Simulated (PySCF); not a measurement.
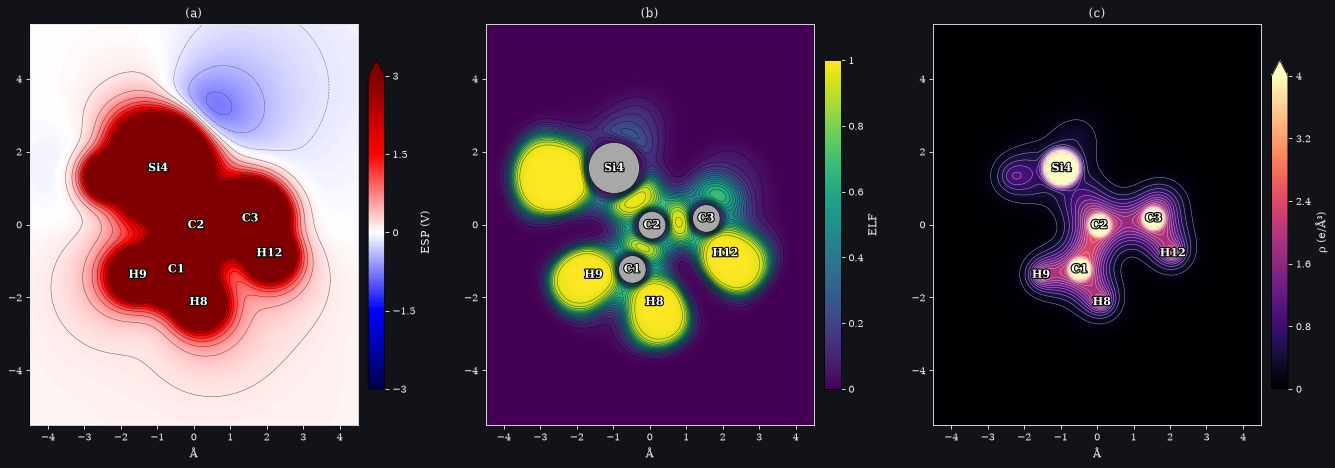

*C4H10FNSi. (a) electrostatic potential; (b) ELF; (c) electron density on the plane of atoms C2, C3 and H12. Grey discs cover the atomic cores in the ELF map.*

Geometry: GFN2-xTB.

These are results of PySCF 2.14.0, CAM-B3LYP/def2-SVPD, SCF density, gas phase, not measurements.

```xyz
17

C    -1.6567    0.9985   -1.0047
C    -1.1560    0.2936    0.0008
C    -1.7101   -1.0535    0.3569
Si    0.2878    0.9105    1.0475
F    -0.0372    0.7293    2.6214
N     1.5983   -0.1698    0.8200
C     2.1806   -0.4872   -0.4629
H    -2.4786    0.6382   -1.6058
H    -1.2702    1.9686   -1.2703
H    -2.0785   -1.0392    1.3814
H    -0.9254   -1.8063    0.3036
H    -2.5230   -1.3388   -0.3084
H     0.5174    2.3453    0.9025
H     2.2695   -0.2480    1.5702
H     1.4004   -0.4508   -1.2205
H     2.6043   -1.4933   -0.4430
H     2.9705    0.2150   -0.7502
```

**Read the bonding off the picture.**

- Atoms in the plane: C, Si and H.
- C–C (1.33 Å): the density is about 2.3 e/Å³ at the midpoint; the ELF peaks at about 0.95 between the atoms; a multiple bond.
- C–Si (1.89 Å): ρ is about 0.99 e/Å³ halfway; the ELF peaks at about 1 between the atoms (a shared electron pair).
- C–C (1.50 Å): ρ is about 1.7 e/Å³ halfway; the ELF peaks at about 0.95 between the atoms, as expected for a shared electron pair.
- Outside the dense part of the molecule the potential is most negative (−0.8 V) near F5, which lies off the plane.

Timing: the TDDFT CAM-B3LYP/def2-SVPD run behind this (17 atoms in its input) took 2.3 min of wall time on one thread of Intel Xeon at 2.5 GHz, with a peak memory of 1 GiB. The host was shared with other jobs, which can slow a run.
